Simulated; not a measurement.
**I on Pt(100): change of the work function**

How does I on the top site change the work function of Pt(100) as the layer fills?

Main program and level: unnamed code; plane-wave DFT, PBE, built-in PAW, in the first sound run; inputs show where later runs differ.

## Step 1: The structure

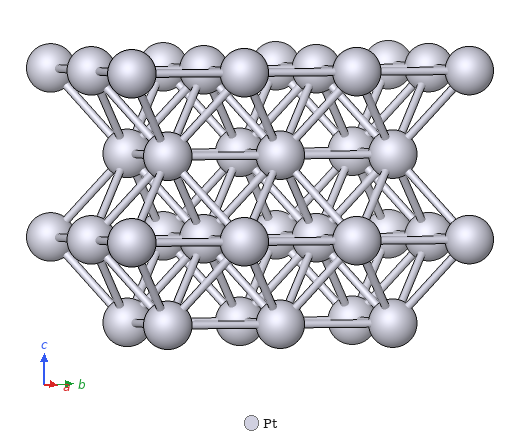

Start, viewed from the side, with the c axis up; platinum light grey. 2×3×1 cells are drawn. Some periodic images of atoms are drawn too.

The cell holds 4 atoms: 4 Pt. Cell: a = 2.772 Å, b = 2.772 Å, c = 23.880 Å, α = 90.0°, β = 90.0°, γ = 90.0°. Vacuum lies along c.

## Step 2: The clean slab

The bare slab comes first, as the zero from which every change is counted. The two lowest layers are held at bulk places and the upper ones relax. The dipole correction removes the false field that a one-sided slab makes across the periodic vacuum, so each face gets a flat vacuum level of its own.

Contents of input.yaml:

```yaml
crystal:
  lattice:
    - [2.7718585823, 0.0, 0.0]
    - [0.0, 2.7718585823, 0.0]
    - [0.0, 0.0, 23.88]
  atoms:
    - { symbol: Pt, position: [0.5, 0.5, 0.3768844221] }
    - { symbol: Pt, position: [0.0, 0.0, 0.458961474] }
    - { symbol: Pt, position: [0.5, 0.5, 0.541038526] }
    - { symbol: Pt, position: [0.0, 0.0, 0.6231155779] }
kpoints:
  mp_grid: { grid: [11, 11, 1] }
hamiltonian:
  xc: pbe
scf:
  occupations: { method: fermi_dirac, width: 0.1 }
  convergence: { dr2_threshold: 1.0e-08 }
efield:
  axis: 3
  dipole_correction: true
  ramp_position: 0.97
  ramp_width: 0.06
relax:
  f_tol: 0.02
  max_steps: 60
  constraints: [{ sites: [0, 1] }]
output:
  write_potential: true
  write_density: true
  volumetric_format: npy
```

The run is started by

```console
> dft run input.yaml --threads 4 --pin off --max-ram 12288MiB --backend cpu --events-out ev --progress --plain --runs-dir out
```

Numbers of over 12 decimals in the logs are rounded to 6 here.

Log:

```text
Engine: dft, aarch64-unknown-linux-gnu
Pseudopotentials: kind: paw
Pseudopotential: Pt, paw, valence charge 18, recommended cutoff 420 eV (normal), Pt.paw
Functional definition: PBE
  parameter kappa = 0.804
  parameter beta = 0.066725
  exchange = pbe_x(kappa = kappa, mu = beta*pi^2/3)
  correlation = pbe_c(beta = beta)
Crystal: 4 atoms, lattice volume = 183.475 Å³
Basis set: ecut = 420 eV, 3659 PW (Γ), exchange–correlation on 40×40×320 points (8 copies of the dense FFT grid, shifted against one another)
Bands: 44, of which v1, the nominal top of the filled ones, is band 36 counted from 1 (35 counted from 0)
Symmetry: 8 space group operations
k-points: 21 of 121
Non-local potential: Pt, projectors of the file, l = 0: 3, l = 1: 2, l = 2: 2, l = 3: 1
PAW form: soft (Blöchl's): semilocal exchange-correlation on the pseudo side does not see the compensation charge
PAW one-centre angular grid: Pt, 590 points (default); XC on 64 Gauss nodes
Initial density: superposition of atomic densities (neutral atoms: chi_scale 0, normalization atom), corrected by the library's trained network
Initial wavefunctions: pseudopotential atomic-orbital guess
Functional: x = pbe(κ = 0.804, μ = 0.219515), c = pbe(β = 0.066725)
SCF iter   1: F=—  HF=-50090.448892 eV  |F-HF|=—  |Δ(HF+E_count)|=         —  Δρ=7.64e-3  dr2=5.63e-1  ethr=1.77e-3  p=0.000 e·Å  D=1.04e-13 V/Å  ΔV_dip=-0.00 eV  dr2_dipole=2.03e-7  V_vac-E_F(+/−)=5.20/5.20 eV  ⟨swp⟩=8.1  Hψ=4193  notcnv=0  defer=7
efield: sawtooth ramp at fractional position 0.9700 (set: `efield.ramp_position`, or a place that a band, a saddle search or an elastic batch's reference lends), width 0.0600; the density the first Hamiltonian is built on has a dipole p = 0.000 e·Å; the dipole correction subtracts the counter field D = 1.04e-13 V/Å, which shifts the + side's vacuum level by -0.00 eV against the − side's; the planar-averaged density in the ramp window peaks in size at 3.8e-6 e/Å³
preconditioner: auto → LDOS  [metal: Δε(μ)=0.027 eV  Ē_g=7.419 eV  σ=0.100 eV  W_gap=0.07  n_scr=36 (ndim 8)  ℏωp=17.3 eV  f_vac=0.607  D(μ)=6.83/eV (n_scr^D=54)  β→1.0]
SCF iter   2: F=—  HF=-50090.434069 eV  |F-HF|=—  |Δ(HF+E_count)|=   1.48e-2  Δρ=5.14e-3  dr2=8.78e-2  ethr=7.81e-4  p=0.000 e·Å  D=7.48e-6 V/Å  ΔV_dip=-0.00 eV  dr2_dipole=1.27e-7  V_vac-E_F(+/−)=5.66/5.66 eV  ⟨swp⟩=2.5  Hψ=1298  notcnv=0  defer=18
SCF iter   3: F=—  HF=-50090.426787 eV  |F-HF|=—  |Δ(HF+E_count)|=   7.28e-3  Δρ=1.87e-3  dr2=6.56e-2  ethr=1.22e-4  p=-0.000 e·Å  D=-1.56e-6 V/Å  ΔV_dip=0.00 eV  dr2_dipole=2.72e-8  V_vac-E_F(+/−)=5.54/5.54 eV  ⟨swp⟩=2.0  Hψ=1450  notcnv=0  defer=18
SCF iter   4: F=—  HF=-50090.422577 eV  |F-HF|=—  |Δ(HF+E_count)|=   4.21e-3  Δρ=7.21e-4  dr2=1.55e-3  ethr=9.11e-5  p=-0.000 e·Å  D=-2.46e-7 V/Å  ΔV_dip=0.00 eV  dr2_dipole=2.47e-9  V_vac-E_F(+/−)=5.66/5.66 eV  ⟨swp⟩=2.1  Hψ=1146  notcnv=0  defer=18
SCF iter   5: F=—  HF=-50090.422666 eV  |F-HF|=—  |Δ(HF+E_count)|=   8.89e-5  Δρ=2.63e-4  dr2=1.27e-4  ethr=2.15e-6  p=0.000 e·Å  D=2.77e-7 V/Å  ΔV_dip=-0.00 eV  dr2_dipole=1.15e-10  V_vac-E_F(+/−)=5.64/5.64 eV  ⟨swp⟩=2.3  Hψ=1458  notcnv=0  defer=18
SCF iter   6: F=—  HF=-50090.422691 eV  |F-HF|=—  |Δ(HF+E_count)|=   2.48e-5  Δρ=6.53e-5  dr2=1.86e-5  ethr=1.76e-7  p=0.000 e·Å  D=1.37e-7 V/Å  ΔV_dip=-0.00 eV  dr2_dipole=4.44e-14  V_vac-E_F(+/−)=5.64/5.64 eV  ⟨swp⟩=2.1  Hψ=1387  notcnv=0  defer=18
SCF iter   7: F=—  HF=-50090.422717 eV  |F-HF|=—  |Δ(HF+E_count)|=   2.60e-5  Δρ=2.13e-5  dr2=6.23e-7  ethr=2.59e-8  p=0.000 e·Å  D=6.59e-8 V/Å  ΔV_dip=-0.00 eV  dr2_dipole=4.56e-12  V_vac-E_F(+/−)=5.64/5.64 eV  ⟨swp⟩=2.1  Hψ=1349  notcnv=0  defer=18
SCF iter   8: F=—  HF=-50090.422716 eV  |F-HF|=—  |Δ(HF+E_count)|=   3.55e-7  Δρ=5.49e-6  dr2=1.26e-7  ethr=8.66e-10  p=0.000 e·Å  D=2.23e-8 V/Å  ΔV_dip=-0.00 eV  dr2_dipole=8.39e-13  V_vac-E_F(+/−)=5.64/5.64 eV  ⟨swp⟩=2.8  Hψ=1695  notcnv=0  defer=18
SCF iter   9: F=-50090.422716 eV  HF=-50090.422716 eV  |F-HF|=7.06e-9  |Δ(HF+E_count)|=   4.63e-8  Δρ=1.32e-6  dr2=4.66e-9  ethr=1.39e-11  p=0.000 e·Å  D=1.51e-8 V/Å  ΔV_dip=-0.00 eV  dr2_dipole=1.58e-13  V_vac-E_F(+/−)=5.64/5.64 eV  ⟨swp⟩=8.6  Hψ=7139  notcnv=0
SCF 1 converged in 9 iterations: F = -50090.422716 eV  dr2 = 4.66e-9
  greatest PAW one-centre occupation: 1.000 electrons in one spin orbital (limit 2), on the Pt atom at site 1 (counted from 0), in its partial waves of l = 0
relax step   1: F+E_penalty+E_count = -50090.42271640 eV  Δ(F+E_penalty+E_count) = +0.000e0 eV  max|allowed force component| = 2.324e-1 eV/Å  Δτ_max = 0.0000 Å  (9 SCF iters, accepted)
Initial density: handed on by an earlier stage of this run
Initial wavefunctions: those handed on with the density
iter 1 solved again at ethr=1.18e-4 eV; its pass at ethr=3.10e-3 eV (dr2=8.51e-2 eV) is discarded
SCF iter   1: F=—  HF=-50090.430785 eV  |F-HF|=—  |Δ(HF+E_count)|=         —  Δρ=6.55e-3  dr2=1.01e-1  ethr=1.18e-4  p=0.000 e·Å  D=1.38e-7 V/Å  ΔV_dip=-0.00 eV  dr2_dipole=1.74e-2  V_vac-E_F(+/−)=5.67/5.67 eV  ⟨swp⟩=2.0  Hψ=3680  notcnv=0  defer=18
efield: sawtooth ramp at fractional position 0.9700 (set: `efield.ramp_position`, or a place that a band, a saddle search or an elastic batch's reference lends), width 0.0600; the density the first Hamiltonian is built on has a dipole p = 0.000 e·Å; the dipole correction subtracts the counter field D = 1.38e-7 V/Å, which shifts the + side's vacuum level by -0.00 eV against the − side's; the planar-averaged density in the ramp window peaks in size at 4.1e-7 e/Å³
eigensolver tolerance schedule calibrated: the retry pair's looser diagonalisation under-reported the residual by θ = 0.15 (0.11/decade); ethr = c·dr2/N_el runs at the constant in force after the calibration composes with the one it found (an armed cap, an earlier calibration), c = 8.6e-2
preconditioner: auto → LDOS  [metal: Δε(μ)=0.009 eV  Ē_g=7.434 eV  σ=0.100 eV  W_gap=0.02  n_scr=36 (ndim 8)  ℏωp=17.3 eV  f_vac=0.603  D(μ)=7.17/eV (n_scr^D=64)  β→1.0]
SCF iter   2: F=—  HF=-50090.429157 eV  |F-HF|=—  |Δ(HF+E_count)|=   1.63e-3  Δρ=2.81e-3  dr2=3.69e-2  ethr=1.18e-4  p=0.004 e·Å  D=4.03e-3 V/Å  ΔV_dip=-0.10 eV  dr2_dipole=6.92e-3  V_vac-E_F(+/−)=5.56/5.66 eV  ⟨swp⟩=2.0  Hψ=1573  notcnv=0  defer=18
SCF iter   3: F=—  HF=-50090.422933 eV  |F-HF|=—  |Δ(HF+E_count)|=   6.22e-3  Δρ=1.05e-3  dr2=5.54e-3  ethr=4.39e-5  p=-0.001 e·Å  D=-1.10e-3 V/Å  ΔV_dip=0.03 eV  dr2_dipole=5.26e-5  V_vac-E_F(+/−)=5.69/5.66 eV  ⟨swp⟩=2.2  Hψ=1571  notcnv=0  defer=18
[...]
SCF iter   9: F=—  HF=-50090.422167 eV  |F-HF|=—  |Δ(HF+E_count)|=   2.67e-7  Δρ=3.61e-6  dr2=5.91e-8  ethr=3.67e-10  p=-0.000 e·Å  D=-1.75e-4 V/Å  ΔV_dip=0.00 eV  dr2_dipole=1.75e-11  V_vac-E_F(+/−)=5.66/5.66 eV  ⟨swp⟩=2.1  Hψ=1311  notcnv=0  defer=18
SCF iter  10: F=—  HF=-50090.422167 eV  |F-HF|=—  |Δ(HF+E_count)|=   6.78e-8  Δρ=1.84e-6  dr2=1.94e-8  ethr=7.03e-11  p=-0.000 e·Å  D=-1.72e-4 V/Å  ΔV_dip=0.00 eV  dr2_dipole=4.49e-10  V_vac-E_F(+/−)=5.66/5.66 eV  ⟨swp⟩=1.9  Hψ=1180  notcnv=0  defer=18
SCF iter  11: F=-50090.422167 eV  HF=-50090.422167 eV  |F-HF|=1.66e-9  |Δ(HF+E_count)|=   1.48e-8  Δρ=7.54e-7  dr2=4.14e-9  ethr=1.19e-11  p=-0.000 e·Å  D=-1.71e-4 V/Å  ΔV_dip=0.00 eV  dr2_dipole=1.88e-12  V_vac-E_F(+/−)=5.66/5.66 eV  ⟨swp⟩=9.6  Hψ=6168  notcnv=0
SCF 2 converged in 11 iterations: F = -50090.422167 eV  dr2 = 4.14e-9
relax step   2: F+E_penalty+E_count = -50090.42216710 eV  Δ(F+E_penalty+E_count) = +5.493e-4 eV  max|allowed force component| = 1.978e-1 eV/Å  Δτ_max = 0.1037 Å  (11 SCF iters, rejected (line search))
SCF iter   1: F=—  HF=-50090.433346 eV  |F-HF|=—  |Δ(HF+E_count)|=         —  Δρ=3.81e-3  dr2=5.84e-2  ethr=4.24e-4  p=-0.000 e·Å  D=-1.71e-4 V/Å  ΔV_dip=0.00 eV  dr2_dipole=1.43e-2  V_vac-E_F(+/−)=5.64/5.63 eV  ⟨swp⟩=4.8  Hψ=2245  notcnv=0  defer=18
efield: sawtooth ramp at fractional position 0.9700 (set: `efield.ramp_position`, or a place that a band, a saddle search or an elastic batch's reference lends), width 0.0600; the density the first Hamiltonian is built on has a dipole p = -0.000 e·Å; the dipole correction subtracts the counter field D = -1.71e-4 V/Å, which shifts the + side's vacuum level by +0.00 eV against the − side's; the planar-averaged density in the ramp window peaks in size at 4.2e-7 e/Å³
preconditioner: auto → LDOS  [metal: Δε(μ)=0.027 eV  Ē_g=7.444 eV  σ=0.100 eV  W_gap=0.07  n_scr=36 (ndim 8)  ℏωp=17.3 eV  f_vac=0.605  D(μ)=7.00/eV (n_scr^D=62)  β→1.0]
SCF iter   2: F=—  HF=-50090.431009 eV  |F-HF|=—  |Δ(HF+E_count)|=   2.34e-3  Δρ=1.54e-3  dr2=1.03e-2  ethr=8.11e-5  p=-0.002 e·Å  D=-1.94e-3 V/Å  ΔV_dip=0.05 eV  dr2_dipole=1.85e-3  V_vac-E_F(+/−)=5.69/5.65 eV  ⟨swp⟩=2.0  Hψ=1544  notcnv=0  defer=18
SCF iter   3: F=—  HF=-50090.429584 eV  |F-HF|=—  |Δ(HF+E_count)|=   1.42e-3  Δρ=7.99e-4  dr2=3.53e-3  ethr=1.43e-5  p=0.001 e·Å  D=1.23e-3 V/Å  ΔV_dip=-0.03 eV  dr2_dipole=3.13e-5  V_vac-E_F(+/−)=5.61/5.64 eV  ⟨swp⟩=2.2  Hψ=1527  notcnv=0  defer=18
SCF iter   4: F=—  HF=-50090.429103 eV  |F-HF|=—  |Δ(HF+E_count)|=   4.81e-4  Δρ=3.02e-4  dr2=4.19e-4  ethr=4.90e-6  p=0.000 e·Å  D=4.36e-4 V/Å  ΔV_dip=-0.01 eV  dr2_dipole=1.66e-5  V_vac-E_F(+/−)=5.64/5.65 eV  ⟨swp⟩=2.1  Hψ=1232  notcnv=0  defer=18
SCF iter   5: F=—  HF=-50090.429029 eV  |F-HF|=—  |Δ(HF+E_count)|=   7.42e-5  Δρ=9.18e-5  dr2=7.67e-5  ethr=5.82e-7  p=0.000 e·Å  D=8.06e-5 V/Å  ΔV_dip=-0.00 eV  dr2_dipole=5.72e-7  V_vac-E_F(+/−)=5.64/5.65 eV  ⟨swp⟩=2.2  Hψ=1383  notcnv=0  defer=18
SCF iter   6: F=—  HF=-50090.429023 eV  |F-HF|=—  |Δ(HF+E_count)|=   5.51e-6  Δρ=3.21e-5  dr2=1.07e-5  ethr=1.06e-7  p=-0.000 e·Å  D=-5.62e-5 V/Å  ΔV_dip=0.00 eV  dr2_dipole=3.70e-8  V_vac-E_F(+/−)=5.65/5.65 eV  ⟨swp⟩=2.0  Hψ=1317  notcnv=0  defer=18
SCF iter   7: F=—  HF=-50090.429027 eV  |F-HF|=—  |Δ(HF+E_count)|=   4.23e-6  Δρ=1.56e-5  dr2=8.70e-7  ethr=1.49e-8  p=-0.000 e·Å  D=-7.33e-5 V/Å  ΔV_dip=0.00 eV  dr2_dipole=3.84e-10  V_vac-E_F(+/−)=5.65/5.65 eV  ⟨swp⟩=1.4  Hψ=924  notcnv=0  defer=18
SCF iter   8: F=—  HF=-50090.429032 eV  |F-HF|=—  |Δ(HF+E_count)|=   4.43e-6  Δρ=4.54e-6  dr2=6.60e-8  ethr=1.21e-9  p=-0.000 e·Å  D=-8.09e-5 V/Å  ΔV_dip=0.00 eV  dr2_dipole=1.65e-10  V_vac-E_F(+/−)=5.65/5.65 eV  ⟨swp⟩=2.0  Hψ=1374  notcnv=0  defer=18
SCF iter   9: F=—  HF=-50090.429032 eV  |F-HF|=—  |Δ(HF+E_count)|=   1.15e-7  Δρ=1.95e-6  dr2=1.73e-8  ethr=1.39e-11  p=-0.000 e·Å  D=-7.68e-5 V/Å  ΔV_dip=0.00 eV  dr2_dipole=1.67e-10  V_vac-E_F(+/−)=5.65/5.65 eV  ⟨swp⟩=10.1  Hψ=6657  notcnv=0
SCF iter  10: F=-50090.429032 eV  HF=-50090.429032 eV  |F-HF|=2.96e-9  |Δ(HF+E_count)|=   2.74e-8  Δρ=1.08e-6  dr2=4.64e-9  ethr=1.39e-11  p=-0.000 e·Å  D=-7.39e-5 V/Å  ΔV_dip=0.00 eV  dr2_dipole=4.49e-12  V_vac-E_F(+/−)=5.65/5.65 eV  ⟨swp⟩=9.4  Hψ=6153  notcnv=0
SCF 3 converged in 10 iterations: F = -50090.429032 eV  dr2 = 4.64e-9
relax step   3: F+E_penalty+E_count = -50090.42903199 eV  Δ(F+E_penalty+E_count) = -6.316e-3 eV  max|allowed force component| = 1.714e-2 eV/Å  Δτ_max = 0.0464 Å  (10 SCF iters, accepted)
NSCF: frozen V_eff on 21 k-points
the band table was solved once a step of the walk had ended and its energy, with any forces and stress, was formed, with the checks that follow a solve (5065 applications of the Hamiltonian). They found nothing against the state; the energy, forces and stress were not computed again (output.eigenvalues in the input reference)
WARN: The output density's exchange-correlation potential varies sharply where the density is thin. Do not read a vacuum level from v_tot or v_xc, or from such a field of the output density. On a cell that repeats whose density bears no net charge and no dipole along the vacuum's axis use v_es (v_loc + v_h of the components); under efield.dipole_correction with no amplitude use v_es + v_field, which holds any externa [...]
SCF converged after 10 iterations
Free energy (F): -50090.429032 eV
Harris-Foulkes:  -50090.429032 eV  (|F-HF|=2.96e-9)
Internal energy: -50090.203629 eV  (E = F + TS)
E sigma→0 (E₀):  -50090.316330 eV
Entropy (-TS):   -0.225403 eV (-56.351 meV/atom)
Fermi energy:    3.859681 eV
Dipole field:    D = -0.000077 V/Å  (p = -0.000078 e·Å, saw-weighted, corrected)
Work function:   Φ+ = 5.6472 eV   Φ− = 5.6454 eV
Levels:          The Fermi level and band energies are counted from a zero that moves with the ramp; work functions are not
--- Per-component energies (eV) ---
  E_band       = -1889.364602
  E_kinetic    = 2546.886278
  E_local      = -116657.120372  (includes V_loc(G=0)·N_el)
  E_nonlocal   = 801.008558
  E_hartree    = 56890.720759
  E_xc         = -1043.935505
  E_vxc        = -1206.864901  (∫ρ·V_xc dr)
  E_paw        = -37816.430335  (= ΣΔE_a)
  E_vpaw       = -1154.716465  (= ΣTr[D̂ρ^β])
  E_aug_tail   = 0.000803  (compensation charges beyond the density's cutoff)
  E_efield     = 0.000000  (sawtooth field / dipole correction)
  E_vefield    = 0.000118  (∫n·V_field dr)
  E_ewald      = 45188.666186
  E_smearing   = -0.225403  (= −TS)
  E_closure    = -0.000000  (closes the sum)
  Σ components = -50090.429032   (vs F -50090.429032, Δ=0.00e0)
--- Forces (eV/Å), atoms counted from 1 ---
  atom   1  Pt     0.00000000     0.00000000    -0.05154502
  atom   2  Pt     0.00000000     0.00000000     0.03404899
  atom   3  Pt     0.00000000     0.00000000     0.01713606
  atom   4  Pt     0.00000000     0.00000000     0.00034833
  max |Σ_I F_I| component: 1.16e-5 eV/Å
--- Band table (eV; the first three rows and the last of 21) ---
  k-point 0: bands = [... 32 lower, 3.1306, 3.2089, 3.2089, 3.8309, 4.0077, 4.1226, 4.1226, 4.1303, ... 4 higher]
  k-point 1: bands = [... 32 lower, 2.7026, 2.7277, 3.4875, 3.5424, 3.6289, 3.8812, 4.1895, 4.7900, ... 4 higher]
  k-point 2: bands = [... 32 lower, 2.4314, 2.4819, 3.3391, 3.3798, 3.5032, 3.8620, 4.1610, 5.7973, ... 4 higher]
  k-point 20: bands = [... 32 lower, 4.0945, 4.2427, 4.6812, 4.7772, 6.5819, 7.7308, 9.0363, 10.3194, ... 4 higher]
--- Relaxed structure (3 steps of the walk, 2 accepted, 0 SCFs on fresh bases) ---
  F+E_penalty+E_count = -50090.42903199 eV   max|allowed force component| = 1.714e-2 eV/Å
  atoms:
    - { symbol: Pt, position: [0.5, 0.5, 0.3768844221] }
    - { symbol: Pt, position: [0.0, 0.0, 0.458961474] }
    - { symbol: Pt, position: [0.5, 0.5, 0.542666] }
    - { symbol: Pt, position: [0, 0.0, 0.625060] }
```

Run time: 18 s. Hardware: 4 threads of Arm Neoverse V1, shared host; peak memory 0.51 GiB; 69 s of CPU time.

Step by step:

```csv
step,energy less that of the first step (eV),largest force component (eV/Å)
1,0.0000,0.2324
2,0.0005,0.1978
3,-0.0063,0.0171
```

Relaxation step 2 was tried and not accepted.

The run keeps the 8 symmetry operations that it works with, so distortions that break them were not tested.

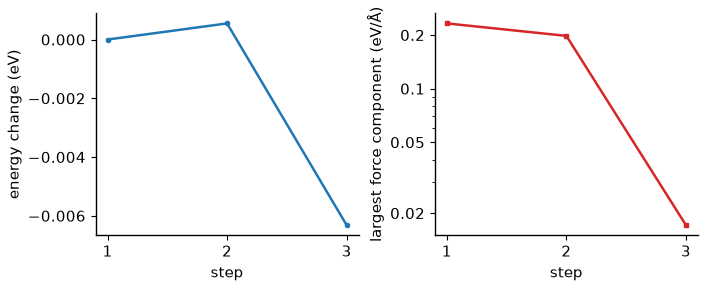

Energy and largest force along the relaxation.

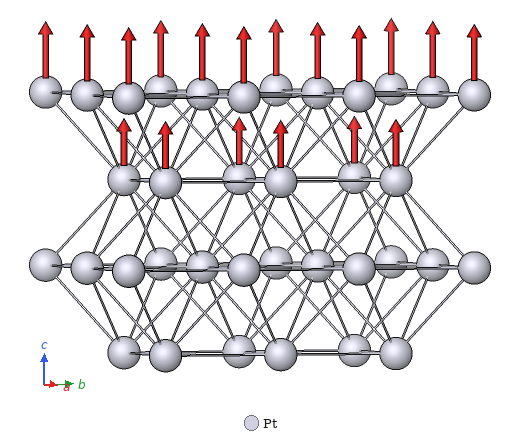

Displacements in the relaxation, exaggerated; the longest in the cell stands for 0.05 Å. 2×3×1 cells are drawn. Some periodic images of atoms are drawn too.

The atoms that moved most (Å):

```csv
atom,dx,dy,dz,length
Pt4,0.000,0.000,0.046,0.046
Pt3,0.000,0.000,0.039,0.039
```

Final coordinates:

```xyz
4
Lattice="2.7719 0.0000 0.0000 0.0000 2.7719 0.0000 0.0000 0.0000 23.8800" Properties=species:S:1:pos:R:3
Pt    1.3859    1.3859    9.0000
Pt    0.0000    0.0000   10.9600
Pt    1.3859    1.3859   12.9589
Pt    0.0000    0.0000   14.9264
```

This step gave:

```yaml
energy_at_zero_smearing: -50090.3163 eV
work_function_upper_face: 5.647 eV
dipole_along_the_normal: -7.79e-5 e·Å
```

Running mean over 1.96 Å of the planar mean; the ramp of the sawtooth is left out. Electron's electrostatic potential energy less the Fermi level against z:

```csv
z (Å),electron's electrostatic potential energy less the Fermi level (eV)
4,5.65
6,5.60
8,-3.04
10,-12.0
12,-11.8
14,-11.9
16,-2.09
18,5.61
20,5.65
```

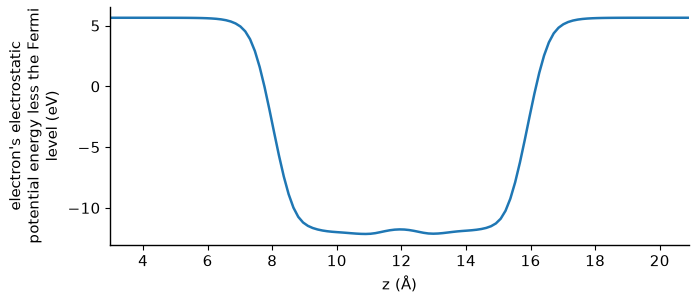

Electron's electrostatic potential energy less the Fermi level against z.

The relaxation took 3 steps and lowered the energy by 0.0063 eV; the largest force on the free atoms ends at 0.017 eV/Å.

The work function of the upper face is 5.65 eV.

(Continued in part 2 of 5.)

[Logs are printed without paths, hosts, clocks, repeated set-up lines and the standing remarks that a program may print on its own settings, such as how far it seeks lower states.]

[Hosts, paths, dates, database ids (printed as entryN), source tags and the programs' standing remarks are cut or masked in the printed files.]

[Maps of the electrostatic potential energy from the program leave out the sawtooth potential of an applied field or a dipole correction, so their vacuum need not be flat; planar profiles and work functions include it.]
